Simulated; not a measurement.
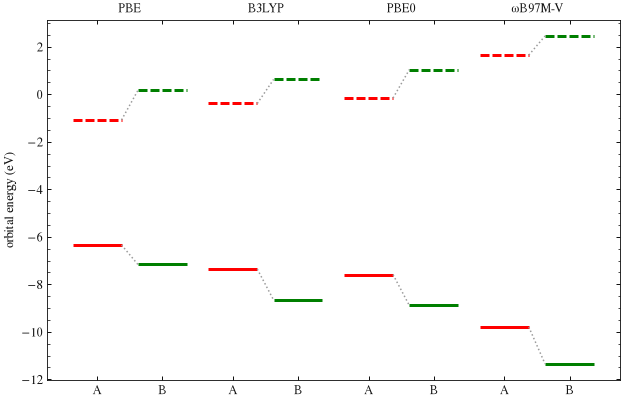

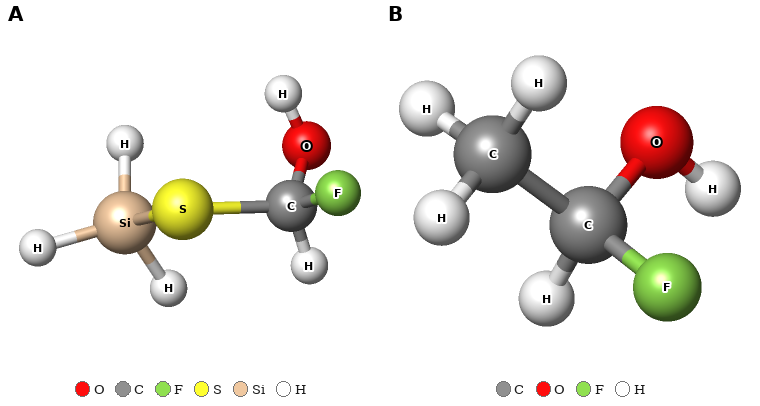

One change: A, CH₅FOSSi (SMILES O[C@@H](F)S[SiH3]), becomes B, C₂H₅FO (SMILES C[C@@H](O)F). SiH₃S (bound through S) on C is replaced by CH₃. HOMO (solid) and LUMO (dashed) computed in def2-TZVPP at PBE0-D4/def2-TZVP geometries, both minima by their frequencies, gas phase. Empty levels above zero depend strongly on the basis.

What does the change do to HOMO and LUMO?

PBE: the HOMO falls by 0.82 eV, the LUMO rises by 1.24 eV, and the separation goes from 5.26 to 7.32 eV. B3LYP: the HOMO falls by 1.30 eV, the LUMO rises by 1.01 eV, and the separation goes from 6.97 to 9.29 eV. PBE0: the HOMO falls by 1.30 eV, the LUMO rises by 1.19 eV, and the separation goes from 7.43 to 9.93 eV. ωB97M-V: the HOMO falls by 1.56 eV, the LUMO rises by 0.81 eV, and the separation goes from 11.44 to 13.81 eV.

Do the functionals agree on the effect?

They agree on the direction for both levels; the HOMO shift lies between −1.56 and −0.82 eV and the LUMO shift between 0.81 and 1.24 eV, while the separations themselves differ by up to 6.5 eV between functionals.

Note: one conformer of each flexible molecule.
